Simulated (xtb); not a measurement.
**CH5FOSi2: frequency calculation**

- system: CH5FOSi2
- method: GFN1-xTB (xtb 6.7.1)

The geometry was optimised with GFN1-xTB.

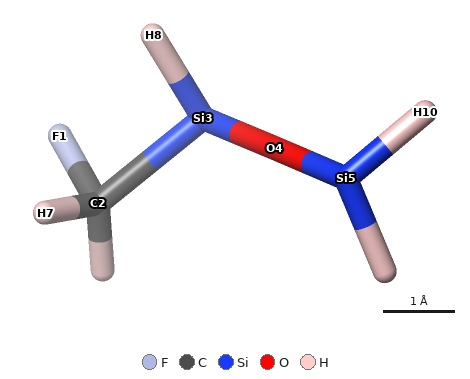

*The input geometry (stick view, seen at a tilt; atoms are numbered from 1 in the order of the input).*

Bond lengths as drawn: C–F 1.42 Å, C–H 1.09 to 1.10 Å, C–Si 1.93 Å, H–Si 1.46 to 1.47 Å and O–Si 1.64 to 1.69 Å.

**Input file (struc.xyz)**
```
10
start
F     -1.16293800    -2.39733400    -1.01269300
C     -0.38564600    -1.87156100     0.05010700
Si    -0.35486100    -0.21401100    -0.94395000
O      0.23148700     1.08887000    -0.04265600
Si     0.84672200     2.34406600     0.80933600
H      0.48542800    -2.52628000     0.14337200
H     -0.99415500    -1.98357400     0.95578600
H     -1.79645700     0.05329200    -1.00842200
H      2.23276000     2.00885400     1.13802300
H      0.89765900     3.49768800    -0.08891300
```

**File detailed.inp**
```
$chrg 0
$spin 0
$hess
   step=0.002
$end
```

Run on 1 thread of Intel Xeon @ 2.50GHz (Skylake/Cascade Lake), 189 GiB of memory available, shared host.

Launched with:
```bash
xtb struc.xyz --gfn 1 --input detailed.inp --hess -P 1 > xtb.out
```

**Output**
```
* xtb version 6.7.1
   ID    Z sym.   atoms
    1    9 F      1
    2    6 C      2
    3   14 Si     3, 5
    4    8 O      4
    5    1 H      6-10

           -------------------------------------------------
          |                Calculation Setup                |
           -------------------------------------------------

          program call               : xtb struc.xyz --gfn 1 --input detailed.inp --hess -P 1
          coordinate file            : struc.xyz
          omp threads                :                     1

           -------------------------------------------------
          |                 G F N 1 - x T B                 |
           -------------------------------------------------

      * Hamiltonian:
        H0-scaling (s, p, d)           1.850000    2.250000    2.000000
        zeta-weighting                 0.000000
      * Dispersion:
        s8                             2.400000
        a1                             0.630000
        a2                             5.000000
        s9                             0.000000
      * Repulsion:
        kExp                           1.500000
        rExp                           1.000000
      * Coulomb:
        alpha                          2.000000
        third order                    atomic
        anisotropic                    false
      * Halogen bond correction:
        rad-scale                      1.300000
        damping                        0.440000

          ...................................................
          :                      SETUP                      :
          :.................................................:
          :  # basis functions                  42          :
          :  # atomic orbitals                  40          :
          :  # shells                           22          :
          :  # electrons                        30          :
          :  # halogen bonds                     0          :
          :  max. iterations                   250          :
          :  Hamiltonian                  GFN1-xTB          :
          :  restarted?                      false          :
          :  GBSA solvation                  false          :
          :  PC potential                    false          :
          :  electronic temp.          300.0000000     K    :
          :  accuracy                    1.0000000          :
          :  -> integral cutoff          0.2500000E+02      :
          :  -> integral neglect         0.1000000E-07      :
          :  -> SCF convergence          0.1000000E-05 Eh   :
          :  -> wf. convergence          0.2000000E-04 e    :
          :  Broyden damping             0.4000000          :
          :  net charge                          0          :
          :  unpaired electrons                  0          :
          ...................................................

 iter      E             dE          RMSdq      gap      omega  full diag
   1    -18.4167161 -0.184167E+02  0.621E+00    0.56       0.0  T
   2    -18.2998249  0.116891E+00  0.466E+00    1.14       1.0  T
   3    -18.1167453  0.183080E+00  0.484E+00    2.26       1.0  T
   4    -18.3665599 -0.249815E+00  0.232E+00    0.68       1.0  T
   5    -18.4291469 -0.625870E-01  0.131E+00    0.63       1.0  T
   6    -18.4610554 -0.319085E-01  0.193E-01    0.54       1.0  T
   7    -18.4615682 -0.512876E-03  0.433E-02    0.54       1.0  T
   8    -18.4615738 -0.556402E-05  0.295E-02    0.54       1.1  T
   9    -18.4615891 -0.152685E-04  0.690E-03    0.54       4.6  T
  10    -18.4615894 -0.339110E-06  0.449E-03    0.54       7.0  T
  11    -18.4615898 -0.352991E-06  0.243E-04    0.54     130.1  T
  12    -18.4615898 -0.607528E-09  0.804E-05    0.54     393.2  T
  13    -18.4615898 -0.648441E-10  0.346E-05    0.54     915.1  T

   *** convergence criteria satisfied after 13 iterations ***

         #    Occupation            Energy/Eh            Energy/eV
      -------------------------------------------------------------
         1        2.0000           -0.8263498             -22.4861
       ...           ...                  ...                  ...
         9        2.0000           -0.5506621             -14.9843
        10        2.0000           -0.5345593             -14.5461
        11        2.0000           -0.4939659             -13.4415
        12        2.0000           -0.4770318             -12.9807
        13        2.0000           -0.4561567             -12.4127
        14        2.0000           -0.4254722             -11.5777
        15        1.9999           -0.3310369              -9.0080 (HOMO)
        16        0.0001           -0.3110986              -8.4654 (LUMO)
        17                         -0.1840697              -5.0088
        18                         -0.1709815              -4.6526
        19                         -0.1489819              -4.0540
        20                         -0.1342344              -3.6527
       ...                                ...                  ...
        40                          1.3927239              37.8979
      -------------------------------------------------------------
                  HL-Gap            0.0199383 Eh            0.5425 eV
             Fermi-level           -0.3210678 Eh           -8.7367 eV

 SCC (total)                   0 d,  0 h,  0 min,  0.030 sec
 SCC setup                      ...        0 min,  0.000 sec (  0.785%)
 Dispersion                     ...        0 min,  0.000 sec (  0.204%)
 classical contributions        ...        0 min,  0.000 sec (  0.076%)
 integral evaluation            ...        0 min,  0.007 sec ( 22.496%)
 iterations                     ...        0 min,  0.011 sec ( 35.106%)
 molecular gradient             ...        0 min,  0.012 sec ( 40.091%)
 printout                       ...        0 min,  0.000 sec (  1.132%)

         :::::::::::::::::::::::::::::::::::::::::::::::::::::
         ::                     SUMMARY                     ::
         :::::::::::::::::::::::::::::::::::::::::::::::::::::
         :: total energy             -18.367058649277 Eh    ::
         :: gradient norm              0.000023488940 Eh/a0 ::
         :: HOMO-LUMO gap              0.542549980262 eV    ::
         ::.................................................::
         :: SCC energy               -18.461589755851 Eh    ::
         :: -> electrostatic           0.041009868998 Eh    ::
         :: repulsion energy           0.097778072511 Eh    ::
         :: dispersion energy         -0.003246965937 Eh    ::
         :: halogen bond corr.         0.000000000000 Eh    ::
         :: add. restraining           0.000000000000 Eh    ::
         :: total charge              -0.000000000000 e     ::
         :::::::::::::::::::::::::::::::::::::::::::::::::::::

           -------------------------------------------------
          |                Numerical Hessian                |
           -------------------------------------------------
step length          :   0.00200
SCC accuracy         :   0.30000
Hessian scale factor :   1.00000
frozen atoms in %    :   0.00000    0
RMS gradient         :   0.00002
estimated CPU  time      0.02 min

writing file <hessian>.

 projected vibrational frequencies (cm⁻¹)
eigval :       -0.00    -0.00    -0.00    -0.00     0.00     0.00
eigval :       64.97    90.46   133.90   159.31   242.27   263.03
eigval :      347.00   499.05   553.94   599.86   648.95   683.89
eigval :      753.80   839.65   936.03   951.59  1146.33  1200.19
eigval :     1427.87  2065.42  2104.63  2107.32  2965.43  3009.15
           -------------------------------------------------
          |                Property Printout                |
           -------------------------------------------------

    * Orbital Energies and Occupations

         #    Occupation            Energy/Eh            Energy/eV
      -------------------------------------------------------------
         1        2.0000           -0.8263498             -22.4861
       ...           ...                  ...                  ...
         3        2.0000           -0.6409565             -17.4413
         4        2.0000           -0.6193536             -16.8535
         5        2.0000           -0.5718087             -15.5597
         6        2.0000           -0.5630345             -15.3209
         7        2.0000           -0.5617761             -15.2867
         8        2.0000           -0.5567765             -15.1507
         9        2.0000           -0.5506621             -14.9843
        10        2.0000           -0.5345594             -14.5461
        11        2.0000           -0.4939659             -13.4415
        12        2.0000           -0.4770318             -12.9807
        13        2.0000           -0.4561568             -12.4127
        14        2.0000           -0.4254721             -11.5777
        15        1.9999           -0.3310370              -9.0080 (HOMO)
        16        0.0001           -0.3110986              -8.4654 (LUMO)
        17                         -0.1840699              -5.0088
        18                         -0.1709815              -4.6526
        19                         -0.1489820              -4.0540
        20                         -0.1342343              -3.6527
        21                         -0.1227793              -3.3410
        22                         -0.1064713              -2.8972
        23                         -0.0904378              -2.4609
        24                         -0.0568507              -1.5470
        25                         -0.0489940              -1.3332
        26                         -0.0316482              -0.8612
       ...                                ...                  ...
        40                          1.3927238              37.8979
      -------------------------------------------------------------
                  HL-Gap            0.0199383 Eh            0.5425 eV
             Fermi-level           -0.3210678 Eh           -8.7367 eV

  Mulliken/CM5 charges         n(s)   n(p)   n(d)
     1F    -0.27085 -0.29288   1.827  5.444  0.000
     2C     0.10111  0.05255   1.058  2.841  0.000
     3Si    0.32818  0.20343   1.381  1.650  0.641
     4O    -0.37605 -0.39164   1.661  4.715  0.000
     5Si    0.32750  0.16105   1.333  1.737  0.603
     6H     0.02226  0.07842   0.978  0.000  0.000
     7H     0.03090  0.08697   0.969  0.000  0.000
     8H    -0.04860  0.04095   1.049  0.000  0.000
     9H    -0.05845  0.02932   1.058  0.000  0.000
    10H    -0.05600  0.03184   1.056  0.000  0.000

Wiberg/Mayer (AO) data.
largest (>0.10) Wiberg bond orders for each atom

 ---------------------------------------------------------------------------
     #   Z sym  total        # sym  WBO       # sym  WBO       # sym  WBO
 ---------------------------------------------------------------------------
     1   9 F    1.084 --     2 C    0.832     3 Si   0.202
     2   6 C    3.748 --     6 H    0.965     7 H    0.957     3 Si   0.878
                             1 F    0.832
     3  14 Si   3.971 --     4 O    1.146     8 H    0.891     2 C    0.878
                             5 Si   0.699     1 F    0.202
     4   8 O    2.553 --     5 Si   1.359     3 Si   1.146
     5  14 Si   4.032 --     4 O    1.359     9 H    0.909    10 H    0.909
                             3 Si   0.699
     6   1 H    1.023 --     2 C    0.965
     7   1 H    1.014 --     2 C    0.957
     8   1 H    1.019 --     3 Si   0.891
     9   1 H    1.011 --     5 Si   0.909
    10   1 H    1.008 --     5 Si   0.909
 ---------------------------------------------------------------------------

Topologies differ in total number of bonds
Writing topology from bond orders to xtbtopo.mol

 dipole moment from electron density (au)
     X       Y       Z
   0.3864   0.4323   0.7692  total (Debye):    2.448

           -------------------------------------------------
          |               Frequency Printout                |
           -------------------------------------------------
 projected vibrational frequencies (cm⁻¹)
Molecule has no symmetry elements
It seems to be the C1 point group
eigval :       -0.00    -0.00    -0.00    -0.00     0.00     0.00
eigval :       64.97    90.46   133.90   159.31   242.27   263.03
eigval :      347.00   499.05   553.94   599.86   648.95   683.89
eigval :      753.80   839.65   936.03   951.59  1146.33  1200.19
eigval :     1427.87  2065.42  2104.63  2107.32  2965.43  3009.15
 reduced masses (amu)
   1: 19.69   2: 18.87   3: 19.91   4: 23.53   5: 20.48   6: 18.22   7: 20.27   8: 15.52
   9:  7.93  10: 17.92  11: 16.62  12: 14.22  13: 10.27  14: 18.58  15:  6.41  16:  3.93
  17: 14.98  18:  5.41  19:  2.96  20:  2.28  21: 14.82  22: 14.78  23:  2.55  24:  3.52
  25:  1.82  26:  1.88  27:  1.86  28:  1.89  29:  1.66  30:  1.88
 IR intensities (km·mol⁻¹)
   1:  0.73   2:  0.43   3:  0.12   4:  0.33   5:  0.53   6:  1.63   7:  6.84   8:  0.91
   9: 25.29  10:  4.94  11: 22.92  12: 61.60  13:950.52  14:136.34  15:154.41  16:116.74
  17: 84.07  18: 38.71  19:147.58  20:389.04  21:334.35  22: 74.59  23: 14.33  24:  6.97
  25:  4.97  26:283.68  27:382.53  28:357.40  29: 24.86  30: 25.73
 Raman intensities (Ä⁴*amu⁻¹)
   1:  0.00   2:  0.00   3:  0.00   4:  0.00   5:  0.00   6:  0.00   7:  0.00   8:  0.00
   9:  0.00  10:  0.00  11:  0.00  12:  0.00  13:  0.00  14:  0.00  15:  0.00  16:  0.00
  17:  0.00  18:  0.00  19:  0.00  20:  0.00  21:  0.00  22:  0.00  23:  0.00  24:  0.00
  25:  0.00  26:  0.00  27:  0.00  28:  0.00  29:  0.00  30:  0.00
 output can be read by thermo (or use thermo option).
 writing <g98.out> molden fake output.
 recommended (thermochemical) frequency scaling factor: 1.0
           -------------------------------------------------
          |             Thermodynamic Functions             |
           -------------------------------------------------

c1  symmetry found (for desy threshold:  0.10E+00) used in thermo

          ...................................................
          :                      SETUP                      :
          :.................................................:
          :  # frequencies                          24      :
          :  # imaginary freq.                       0      :
          :  linear?                             false      :
          :  only rotor calc.                    false      :
          :  symmetry                               c1      :
          :  rotational number                       1      :
          :  scaling factor                  1.0000000      :
          :  rotor cutoff                   50.0000000 cm⁻¹ :
          :  imag. cutoff                  -20.0000000 cm⁻¹ :
          :.................................................:

    mode    ω/cm⁻¹     T·S(HO)/kcal·mol⁻¹    T·S(FR)/kcal·mol⁻¹   T·S(vib)
   ------------------------------------------------------------------------
       1     64.97    -1.28209 ( 74.03%)    -0.97871 ( 25.97%)    -1.20332
       2     90.46    -1.08829 ( 91.46%)    -0.88075 (  8.54%)    -1.07057
       3    133.90    -0.86141 ( 98.09%)    -0.76460 (  1.91%)    -0.85957
       4    159.31    -0.76267 ( 99.04%)    -0.71316 (  0.96%)    -0.76219
       5    242.27    -0.53254 ( 99.82%)    -0.58901 (  0.18%)    -0.53265
       6    263.03    -0.48944 ( 99.87%)    -0.56466 (  0.13%)    -0.48954
   ------------------------------------------------------------------------

   temp. (K)  partition function   enthalpy   heat capacity  entropy
                                   cal/mol     cal/K/mol   cal/K/mol   J/K/mol
 298.15  VIB   149.                 3332.219     20.450     20.792
         ROT  0.209E+06              888.752      2.981     27.324
         INT  0.311E+08             4220.971     23.431     48.116
         TR   0.109E+28             1481.254      4.968     39.935
         TOT                        5702.2252    28.3991    88.0509   368.4051

       T/K    H(0)-H(T)+PV         H(T)/Eh          T*S/Eh         G(T)/Eh
   ------------------------------------------------------------------------
    298.15    0.908707E-02    0.632939E-01    0.418358E-01    0.214580E-01
   ------------------------------------------------------------------------

         :::::::::::::::::::::::::::::::::::::::::::::::::::::
         ::                  THERMODYNAMIC                  ::
         :::::::::::::::::::::::::::::::::::::::::::::::::::::
         :: total free energy         -18.345600618770 Eh   ::
         ::.................................................::
         :: total energy              -18.367058649297 Eh   ::
         :: zero point energy           0.054206798179 Eh   ::
         :: G(RRHO) w/o ZPVE           -0.032748767652 Eh   ::
         :: G(RRHO) contrib.            0.021458030527 Eh   ::
         :::::::::::::::::::::::::::::::::::::::::::::::::::::

           -------------------------------------------------
          | TOTAL ENERGY              -18.367058649297 Eh   |
          | TOTAL ENTHALPY            -18.303764776823 Eh   |
          | TOTAL FREE ENERGY         -18.345600618770 Eh   |
          | GRADIENT NORM               0.000023356166 Eh/α |
          | HOMO-LUMO GAP               0.542549326604 eV   |
           -------------------------------------------------

------------------------------------------------------------------------
------------------------------------------------------------------------
 total:
 *  cpu-time:     0 d,  0 h,  0 min,  1.464 sec
 * ratio c/w:     0.992 speedup
 SCF:
 *  cpu-time:     0 d,  0 h,  0 min,  0.028 sec
 * ratio c/w:     0.783 speedup
 analytical hessian:
 *  cpu-time:     0 d,  0 h,  0 min,  1.416 sec
 * ratio c/w:     0.998 speedup
```

**Standard error**
```
normal termination of xtb
```

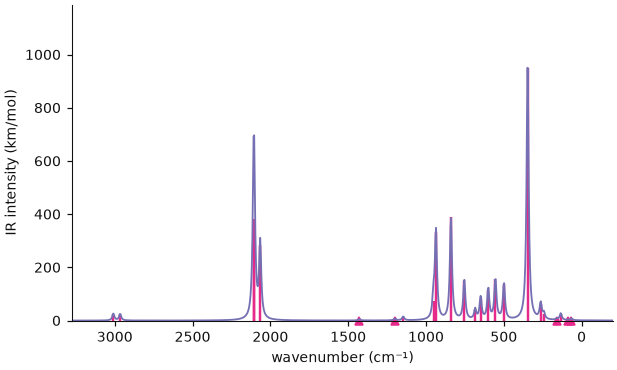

*Harmonic infrared spectrum, unscaled: sticks (degenerate modes added up, dark ones marked on the axis) with a Lorentzian envelope of 16 cm⁻¹ full width, scaled to the tallest stick.*

24 modes from 65 to 3009 cm⁻¹, none imaginary. The strongest line is at 347 cm⁻¹ (951 km/mol).

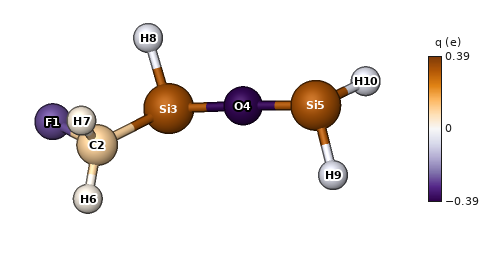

*Mulliken charges, as the colour of each atom (ball-and-stick view, seen at a tilt; atoms are numbered from 1 in the order of the input).*

By element: F −0.27, C +0.10, Si +0.33, O −0.38 and H −0.06 to +0.03 e.

**Summary**

| quantity | value |
| --- | --- |
| outcome | converged |
| electrons treated | 30 |
| total energy | −18.367059 hartree |
| dispersion energy | −0.003247 hartree |
| basis functions | 42 |
| HOMO | −9.01 eV |
| LUMO | −8.47 eV |
| zero-point energy | 0.054207 hartree |
| dipole moment | 2.45 D |
| wavenumbers, lowest and highest | 65 and 3009 cm⁻¹ |
| wall time | 1.5 s |
| peak memory | 0.072 GiB |

Settings noted for this run: method = gfn1-xtb; task = frequencies; x = {"hess_step": 0.002}; geo = {"prev": "A"}.
